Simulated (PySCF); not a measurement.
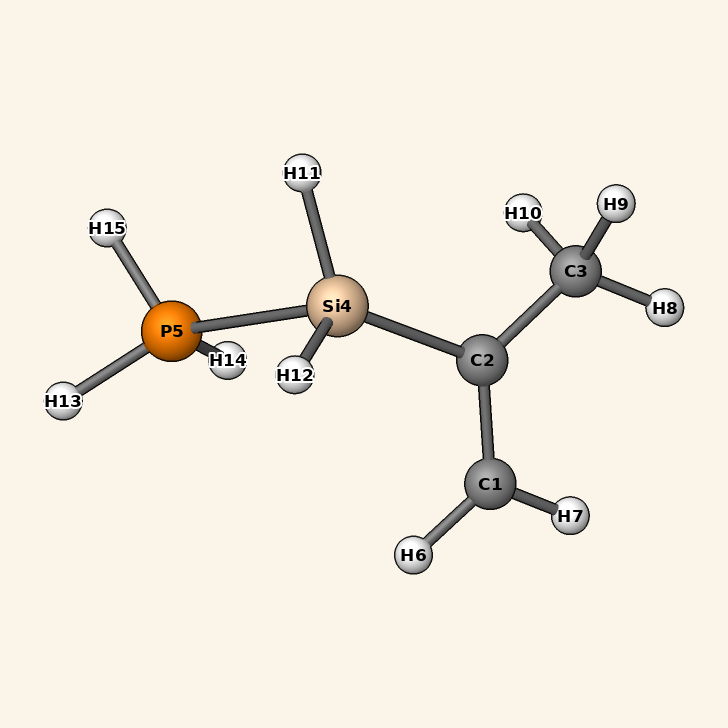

The questions are on isotropic NMR shieldings of the H atoms. State: charge +1, singlet. Geometry: a frame of a GFN2-xTB molecular-dynamics simulation, not a minimum. Properties computed with GIAO PBE0/pcSseg-1 NMR shielding, non-relativistic, gas phase (PySCF 2.14.0).

List the isotropic NMR shieldings of the H atoms.

```csv
atom,σ (ppm)
H6,24.47
H7,24.82
H8,27.93
H9,27.21
H10,27.88
H11,25.40
H12,26.77
H13,26.14
H14,28.62
H15,27.66
```

Timing: the PBE0/pcSseg-1 NMR shielding run behind this (15 atoms in its input) took 43 s (wall time) on one thread (processor not recorded).
